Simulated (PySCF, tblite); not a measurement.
# C₈H₂₀Si: changes of charge

Wanted: changes of charge for C₈H₂₀Si (`CC[Si](CC)(CC)CC`).

Computed with tblite 0.8.0 and PySCF 2.14.0 and routines of our own; the level stands in each step. Atoms count from 0.

## (1) The system as given

29 atoms, charge 0, multiplicity 1; geometry from: start built from the parent or by distance geometry.

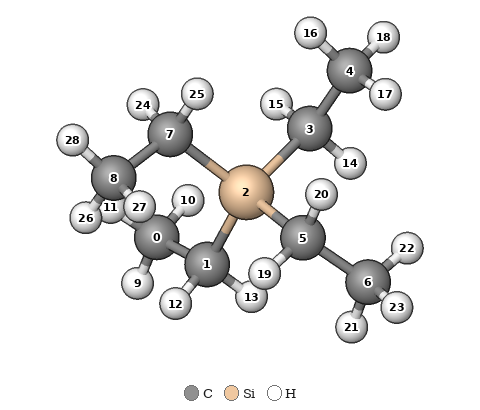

The starting geometry (carbon grey, silicon light orange, hydrogen white).

## (2) Relaxing the molecule with GFN2-xTB

Job settings and geometry (Å):

```
{"job": {"kind": "relax", "xc": "GFN2-xTB", "basis": "xTB"}, "charge": 0, "multiplicity": 1}
C      1.651800     0.007100     2.394600
C      0.750200    -0.857100     1.493700
Si     0.017400    -0.007600     0.003200
C     -1.163500     1.405800     0.567400
C     -1.904800     2.130000    -0.504100
C     -0.990000    -1.275200    -1.033000
C     -2.164800    -1.904300    -0.324500
C      1.390600     0.757000    -1.075600
C      2.440200    -0.243800    -1.572200
H      2.014300    -0.571500     3.247500
H      1.064800     0.854900     2.800900
H      2.483100     0.406300     1.845800
H      1.340500    -1.714700     1.177000
H     -0.050800    -1.275600     2.110600
H     -1.898300     0.971400     1.279500
H     -0.571200     2.110700     1.183700
H     -1.205000     2.623800    -1.206600
H     -2.545500     1.447700    -1.096800
H     -2.540900     2.917600    -0.073900
H     -0.275700    -2.059200    -1.327100
H     -1.338400    -0.764700    -1.930500
H     -1.854000    -2.444500     0.585700
H     -2.894100    -1.144200     0.004900
H     -2.675000    -2.640200    -0.982600
H      1.871600     1.548600    -0.500600
H      0.887800     1.223900    -1.938000
H      2.958100    -0.705000    -0.737900
H      1.983500    -1.025200    -2.180500
H      3.178200     0.283900    -2.189100
```

Run with:

```
> OMP_NUM_THREADS=1 python redox_run.py task.json out
```

This one command runs all jobs of the session in turn.

Standard output:

```text
step      E/eV     max force
  0    -789.87785    1.595
  1    -789.98317    0.293
  2    -789.99483    0.230
  3    -790.00682    0.181
  4    -790.01103    0.142
  5    -790.01541    0.086
  6    -790.01794    0.103
  7    -790.02040    0.117
  8    -790.02207    0.091
  9    -790.02313    0.058
 10    -790.02367    0.043
 11    -790.02400    0.038
 12    -790.02425    0.031
 13    -790.02447    0.029
 14    -790.02472    0.029
 15    -790.02507    0.039
 16    -790.02550    0.050
 17    -790.02593    0.046
 18    -790.02626    0.031
 19    -790.02649    0.032
 20    -790.02666    0.029
 21    -790.02679    0.022
 22    -790.02688    0.015
 23    -790.02694    0.016
 24    -790.02698    0.012
 25    -790.02701    0.010
```

Relaxation path:

```
step  energy from step 0 (eV)  largest force (eV/Å)
   0                   0.0000                1.5948
   1                  -0.1053                0.2926
   2                  -0.1170                0.2298
   3                  -0.1290                0.1813
   4                  -0.1332                0.1423
   5                  -0.1376                0.0865
   6                  -0.1401                0.1030
   7                  -0.1426                0.1170
   8                  -0.1442                0.0906
   9                  -0.1453                0.0581
  10                  -0.1458                0.0430
  11                  -0.1462                0.0380
  12                  -0.1464                0.0308
  13                  -0.1466                0.0288
  14                  -0.1469                0.0287
  15                  -0.1472                0.0390
  16                  -0.1476                0.0500
  17                  -0.1481                0.0457
  18                  -0.1484                0.0305
  19                  -0.1486                0.0324
  20                  -0.1488                0.0287
  21                  -0.1489                0.0220
  22                  -0.1490                0.0153
  23                  -0.1491                0.0161
  24                  -0.1491                0.0118
  25                  -0.1492                0.0095
```

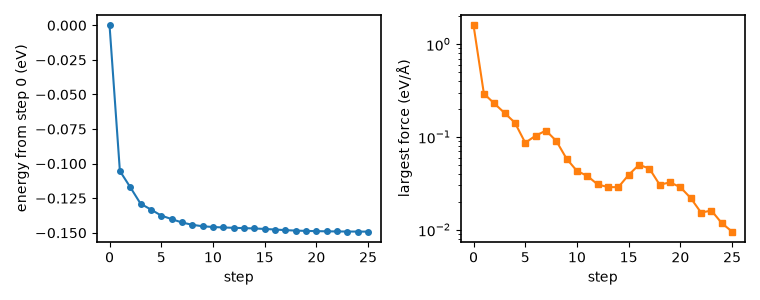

Energy and force, step by step.

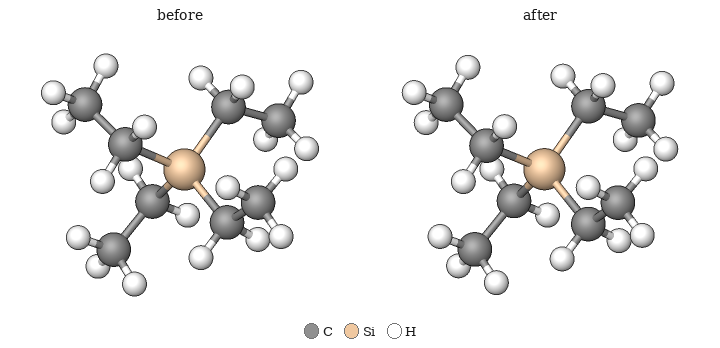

Before and after, at one scale.

Distances of close pairs at the start and the end, largest changes first:

```
  bond  before (Å)  after (Å)  change (Å)
C1–Si2       1.866      1.916      +0.051
 C3–C4       1.491      1.525      +0.035
C6–H23       1.111      1.089      -0.022
C0–H10       1.108      1.087      -0.021
C3–H14       1.112      1.091      -0.021
C4–H17       1.108      1.087      -0.021
C4–H16       1.108      1.087      -0.021
C3–H15       1.108      1.091      -0.017
```

The next job starts from the end point, and lists it.

## (3) Infrared spectrum with GFN2-xTB

Job settings and geometry (Å):

```
{"job": {"kind": "ir", "xc": "GFN2-xTB", "basis": "xTB"}, "charge": 0, "multiplicity": 1}
C      1.627906     0.005746     2.388996
C      0.751866    -0.890290     1.519883
Si    -0.000613     0.001886     0.000037
C     -1.161916     1.396906     0.615631
C     -1.896132     2.125124    -0.505783
C     -0.971512    -1.275077    -1.049127
C     -2.156364    -1.896892    -0.316671
C      1.375376     0.777124    -1.085529
C      2.420075    -0.226639    -1.562273
H      2.028725    -0.547909     3.236749
H      1.054154     0.845080     2.773277
H      2.463212     0.399655     1.815851
H      1.342723    -1.744396     1.187001
H     -0.050279    -1.296719     2.137238
H     -1.896770     0.982989     1.307417
H     -0.585084     2.127316     1.184707
H     -1.187788     2.589912    -1.186948
H     -2.511294     1.432939    -1.075253
H     -2.542610     2.904738    -0.104927
H     -0.299939    -2.074341    -1.366026
H     -1.332114    -0.799992    -1.962468
H     -1.822059    -2.420805     0.575172
H     -2.867019    -1.131765    -0.014637
H     -2.677109    -2.610203    -0.953933
H      1.876860     1.570278    -0.529475
H      0.926688     1.253265    -1.958418
H      2.918444    -0.693556    -0.716675
H      1.955728    -1.009076    -2.157011
H      3.177032     0.260606    -2.175088
```

Standard output:

```text
mode    cm-1     km/mol
  1      43.1      0.00
  2      49.9      0.00
  3      54.1      0.00
  4      54.9      0.00
  5      95.0      0.06
  6     134.1      0.01
  7     138.0      1.39
  8     139.1      1.39
  9     156.5      1.70
 10     229.6      0.01
 11     233.5      0.05
 12     236.3      0.05
 13     242.8      0.74
 14     247.0      0.01
 15     304.2     10.56
 16     304.5     10.55
 17     361.7     10.97
 18     571.1      0.00
 19     675.7      5.10
 20     685.8      2.79
 21     686.5      2.84
 22     714.5      0.01
 23     759.6    154.22
 24     760.1    154.01
 25     766.6    141.02
 26     974.2     10.43
 27     974.5     10.10
 28     975.3      0.20
 29     987.9     30.59
 30    1018.0      4.58
 31    1018.1      4.32
 32    1023.2     12.95
 33    1023.4     12.70
 34    1076.6     10.40
 35    1077.0      2.64
 36    1077.5      9.95
 37    1081.7     26.28
 38    1242.7      0.00
 39    1245.1      3.45
 40    1245.1      3.46
 41    1247.2      6.55
 42    1291.2      0.03
 43    1292.9     12.06
 44    1293.1      5.83
 45    1293.2      6.62
 46    1414.6      0.13
 47    1414.7      0.14
 48    1417.4      0.00
 49    1418.3      0.01
 50    1482.9      0.00
 51    1486.6      1.60
 52    1486.8      1.60
 53    1488.0      0.72
 54    1510.8      3.08
 55    1510.9      2.96
 56    1513.4      2.39
 57    1513.6      1.77
 58    1513.8      1.64
 59    1514.4      2.90
 60    1514.7      0.15
 61    1515.4      0.02
 62    2970.2      5.87
 63    2971.0     30.73
 64    2972.2     38.22
 65    2973.8     84.70
 66    2983.8      4.96
 67    2985.4      3.60
 68    2986.9     56.88
 69    2988.4     52.98
 70    3009.7     56.75
 71    3011.1     70.44
 72    3011.8     39.97
 73    3012.3     74.62
 74    3034.9     47.41
 75    3035.8     40.19
 76    3036.3     46.95
 77    3037.0     48.05
 78    3039.9     27.63
 79    3041.2     58.39
 80    3041.7     14.52
 81    3042.5     55.60
ZPE 687.877  H(298)-E 729.073  G(298)-E 585.378 kJ/mol  S 481.95 J/(mol K)
```

The strongest bands and the atoms that carry them (share of the mass-weighted mode):

```
cm⁻¹  km/mol                                   atoms
 760   154.2                                Si2 32 %
 760   154.0                                Si2 32 %
 767   141.0                                Si2 21 %
2974    84.7            H13 36 %, H12 22 %, H15 12 %
2987    56.9  H15 24 %, H14 23 %, H20 20 %, H19 20 %
3011    70.4                                H23 85 %
3012    74.6                                 H9 79 %
3041    58.4                      H21 37 %, H22 33 %
```

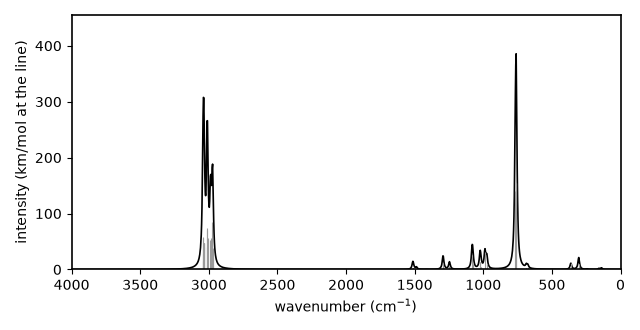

The infrared spectrum from these modes, unscaled. Lines are broadened to a width of 14 cm⁻¹ (Lorentzian).

## (4) Relaxing the molecule at PBE0-D3(BJ)/def2-SVP

The job, as its differences from that of step 3:

```diff
@@ -1,2 +1,2 @@
-{"job": {"kind": "ir", "xc": "GFN2-xTB", "basis": "xTB"}, "charge": 0, "multiplicity": 1}
+{"job": {"xc": "PBE0", "basis": "def2-SVP", "d3": "d3bj", "grid": 1, "kind": "geom"}, "charge": 0, "multiplicity": 1}
 C      1.627906     0.005746     2.388996
```

Standard output:

```text
step   0  E = -605.61006257  max force = 0.012880
step   1  E = -605.61443197  max force = 0.002842
step   2  E = -605.61458334  max force = 0.001329
step   3  E = -605.61464722  max force = 0.000200
step   4  E = -605.61464994  max force = 0.000063
optimisation converged
```

Wall time 2.5 min (1 thread of Arm Neoverse V2, shared host); peak memory 1.5 GiB.

Step by step:

```
step  energy from step 0 (eV)  largest force component (eV/Å)
   0                   0.0000                          0.6623
   1                  -0.1189                          0.1461
   2                  -0.1230                          0.0683
   3                  -0.1248                          0.0103
   4                  -0.1248                          0.0032
```

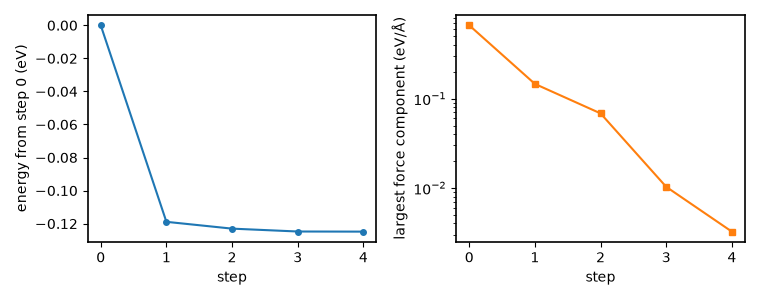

Energy and largest force along the relaxation.

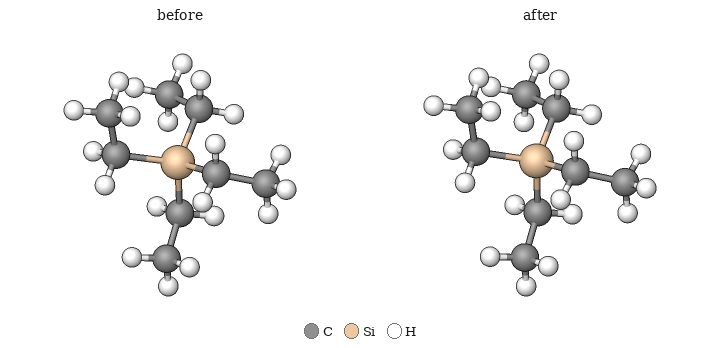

Before and after, at one scale.

Close pairs (by a distance rule), those that changed most:

```
  bond  before (Å)  after (Å)  change (Å)
Si2–C3       1.917      1.894      -0.023
Si2–C5       1.917      1.894      -0.023
C1–Si2       1.916      1.894      -0.023
Si2–C7       1.916      1.894      -0.023
C8–H26       1.087      1.102      +0.015
C0–H11       1.087      1.102      +0.015
C0–H10       1.087      1.102      +0.015
C6–H22       1.087      1.102      +0.015
```

The next job starts from the end point, and lists it.

```
                         at the end point                value
  point group (found at 0.08 Å tolerance)                   S4
rotational constants (GHz, main isotopes)  1.222, 0.914, 0.913
                        dipole moment (D)                 0.00
```

## (5) Single point (C₈H₂₀Si): wB97X-D3(BJ)/ma-def2-SVP

Geometry: PBE0-D3(BJ)/def2-SVP.

Job settings and geometry (Å):

```
{"job": {"kind": "sp", "xc": "wB97X", "basis": "ma-def2-SVP", "d3": "d3bj", "grid": 2}, "charge": 0, "multiplicity": 1}
C      1.654810     0.085385     2.365459
C      0.769590    -0.824351     1.517746
Si    -0.001937     0.003188    -0.000617
C     -1.164265     1.388723     0.561064
C     -1.915463     2.090570    -0.567249
C     -0.978429    -1.284867    -0.987537
C     -2.162906    -1.897187    -0.244237
C      1.364279     0.731511    -1.091506
C      2.421541    -0.270098    -1.548874
H      2.075769    -0.440392     3.237478
H      1.095965     0.953426     2.750326
H      2.503785     0.481576     1.785404
H      1.345427    -1.700477     1.169539
H     -0.049190    -1.238355     2.132535
H     -1.878782     0.958787     1.285628
H     -0.570180     2.121065     1.135882
H     -1.224119     2.556723    -1.287404
H     -2.544885     1.386929    -1.135537
H     -2.577612     2.887581    -0.192570
H     -0.276447    -2.076895    -1.303160
H     -1.320500    -0.807325    -1.923079
H     -1.843539    -2.411557     0.676248
H     -2.895521    -1.130114     0.054253
H     -2.701048    -2.637080    -0.858218
H      1.838197     1.557765    -0.531820
H      0.886714     1.207220    -1.966305
H      2.937244    -0.735533    -0.693487
H      1.978294    -1.087479    -2.139815
H      3.195331     0.200238    -2.176584
```

Standard output:

```text
coarse grid: 22712 points
cycle   1  E = -606.2444399122  dE =  7.307e-01  |g| = 3.055e-01  |ddm| = 5.811e+00
cycle   2  E = -606.2700880762  dE = -2.565e-02  |g| = 1.474e-01  |ddm| = 6.509e-01
cycle   3  E = -606.2756554140  dE = -5.567e-03  |g| = 4.315e-02  |ddm| = 2.830e-01
cycle   4  E = -606.2762165986  dE = -5.612e-04  |g| = 2.768e-03  |ddm| = 9.529e-02
cycle   5  E = -606.2762199860  dE = -3.387e-06  |g| = 1.057e-03  |ddm| = 1.930e-02
final grid: 209032 points
cycle   6  E = -606.3514863543  dE = -2.736e-05  |g| = 2.805e-03  |ddm| = 4.611e-02
cycle   7  E = -606.3514876485  dE = -1.294e-06  |g| = 1.897e-03  |ddm| = 1.006e-02
cycle   8  E = -606.3514885622  dE = -9.137e-07  |g| = 1.412e-04  |ddm| = 2.889e-03
cycle   9  E = -606.3514885718  dE = -9.608e-09  |g| = 2.714e-05  |ddm| = 8.844e-04
converged SCF energy = -606.3514885718
```

Run time: 29 s. Hardware: 1 thread of Arm Neoverse V2, shared host; peak memory 1.4 GiB.

## (6) Single point (C8H20Si+ (doublet)): wB97X-D3(BJ)/ma-def2-SVP

Geometry: PBE0-D3(BJ)/def2-SVP, that of another charge or spin state.

The job, as its differences from that of step 5:

```diff
@@ -1,2 +1,2 @@
-{"job": {"kind": "sp", "xc": "wB97X", "basis": "ma-def2-SVP", "d3": "d3bj", "grid": 2}, "charge": 0, "multiplicity": 1}
+{"job": {"kind": "sp", "xc": "wB97X", "basis": "ma-def2-SVP", "d3": "d3bj", "grid": 2}, "charge": 1, "multiplicity": 2}
 C      1.654810     0.085385     2.365459
```

Standard output:

```text
final grid: 209032 points
cycle   1  E = -605.9913992383  dE = -2.295e-09  |g| = 1.771e-05  |ddm| = 9.882e-05
converged SCF energy = -605.9913992383
```

It took 2.3 min on 1 thread of Arm Neoverse V2, shared host; peak memory 1.7 GiB.

## (7) Geometry optimisation with GFN2-xTB

This step treats C8H20Si+ (doublet).

Job settings and geometry (Å):

```
{"job": {"kind": "relax", "xc": "GFN2-xTB", "basis": "xTB"}, "charge": 1, "multiplicity": 2}
C      1.671100     0.079300     2.360200
C      0.758900    -0.815700     1.494700
Si     0.015500    -0.004400     0.002600
C     -1.166800     1.403300     0.540500
C     -1.918700     2.086700    -0.555900
C     -0.989400    -1.286600    -0.996300
C     -2.162500    -1.891400    -0.255200
C      1.375700     0.740500    -1.086500
C      2.430500    -0.276900    -1.550100
H      2.066400    -0.443100     3.242800
H      1.089000     0.949500     2.743500
H      2.495300     0.474900     1.785300
H      1.334300    -1.698100     1.186100
H     -0.041800    -1.240300     2.123700
H     -1.886300     0.975700     1.286100
H     -0.576500     2.123000     1.156900
H     -1.222900     2.562900    -1.284400
H     -2.548400     1.375500    -1.139000
H     -2.579700     2.893400    -0.184200
H     -0.267100    -2.074000    -1.294300
H     -1.328000    -0.794800    -1.917900
H     -1.846500    -2.406700     0.675500
H     -2.884200    -1.114900     0.076100
H     -2.715000    -2.651500    -0.863300
H      1.839800     1.566500    -0.528700
H      0.866500     1.204200    -1.958000
H      2.939500    -0.727900    -0.695700
H      1.976300    -1.085600    -2.135700
H      3.197300     0.201400    -2.183300
```

Standard output:

```text
step      E/eV     max force
  0    -777.14170    1.981
  1    -777.32463    0.847
  2    -777.36741    0.261
  3    -777.38132    0.218
  4    -777.39373    0.220
  5    -777.40346    0.206
  6    -777.40905    0.142
  7    -777.41188    0.095
  8    -777.41411    0.116
  9    -777.41602    0.105
 10    -777.41740    0.078
 11    -777.41843    0.073
 12    -777.41975    0.075
 13    -777.42186    0.117
 14    -777.42459    0.163
 15    -777.42765    0.207
 16    -777.43158    0.188
 17    -777.43522    0.151
 18    -777.43861    0.150
 19    -777.44126    0.118
 20    -777.44340    0.130
 21    -777.44532    0.097
 22    -777.44722    0.088
 23    -777.44852    0.067
 24    -777.44929    0.048
 25    -777.45002    0.061
 26    -777.45096    0.079
 27    -777.45195    0.067
 28    -777.45275    0.064
 29    -777.45343    0.067
 30    -777.45426    0.076
 31    -777.45540    0.089
 32    -777.45667    0.092
 33    -777.45793    0.081
 34    -777.45942    0.079
 35    -777.46159    0.124
 36    -777.46453    0.152
 37    -777.46737    0.122
 38    -777.46920    0.085
 39    -777.47026    0.065
 40    -777.47113    0.076
 41    -777.47196    0.071
 42    -777.47262    0.061
 43    -777.47321    0.054
 44    -777.47387    0.070
 45    -777.47453    0.065
 46    -777.47499    0.036
 47    -777.47522    0.031
 48    -777.47539    0.027
 49    -777.47562    0.039
 50    -777.47593    0.039
 51    -777.47629    0.047
 52    -777.47671    0.043
 53    -777.47722    0.045
 54    -777.47787    0.060
 55    -777.47860    0.057
 56    -777.47923    0.057
 57    -777.47965    0.035
 58    -777.47994    0.036
 59    -777.48018    0.033
 60    -777.48041    0.039
 61    -777.48064    0.034
 62    -777.48086    0.034
 63    -777.48106    0.033
 64    -777.48124    0.029
 65    -777.48141    0.031
 66    -777.48159    0.029
 67    -777.48174    0.027
 68    -777.48187    0.025
 69    -777.48200    0.026
 70    -777.48217    0.026
 71    -777.48238    0.028
 72    -777.48257    0.021
 73    -777.48267    0.015
 74    -777.48271    0.012
 75    -777.48273    0.009
```

The steps of the relaxation: (not every step is listed)

```
step  energy from step 0 (eV)  largest force (eV/Å)
   0                   0.0000                1.9813
   1                  -0.1829                0.8469
   2                  -0.2257                0.2614
   3                  -0.2396                0.2180
   4                  -0.2520                0.2202
   5                  -0.2618                0.2056
   6                  -0.2673                0.1421
   7                  -0.2702                0.0950
   8                  -0.2724                0.1158
  14                  -0.2829                0.1626
  20                  -0.3017                0.1304
  26                  -0.3093                0.0794
  32                  -0.3150                0.0919
  38                  -0.3275                0.0852
  44                  -0.3322                0.0699
  50                  -0.3342                0.0388
  56                  -0.3375                0.0572
  62                  -0.3392                0.0337
  68                  -0.3402                0.0252
  70                  -0.3405                0.0257
  71                  -0.3407                0.0279
  72                  -0.3409                0.0211
  73                  -0.3410                0.0149
  74                  -0.3410                0.0117
  75                  -0.3410                0.0095
```

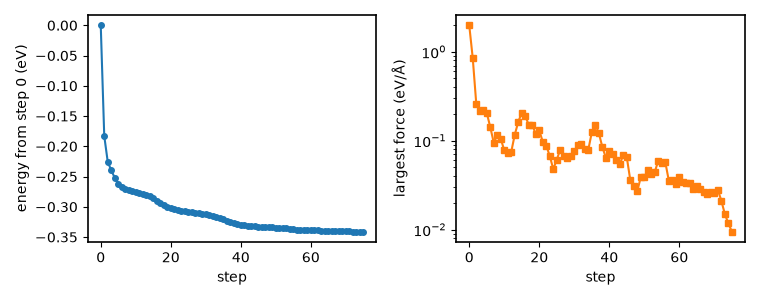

Energy and force, step by step.

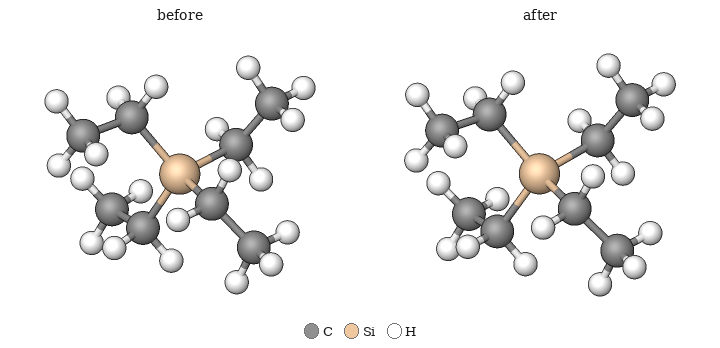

The geometry before (left) and after (right).

Distances of close pairs at the start and the end, largest changes first:

```
  bond  before (Å)  after (Å)  change (Å)
C1–Si2       1.854      1.937      +0.083
Si2–C7       1.895      1.937      +0.042
C3–H14       1.121      1.091      -0.030
Si2–C5       1.911      1.940      +0.029
C6–H23       1.119      1.090      -0.029
C0–H10       1.115      1.086      -0.028
C4–H17       1.115      1.087      -0.028
 C0–C1       1.543      1.516      -0.027
```

The end geometry stands in the next job.

(Part 1 of 2 ends here.)
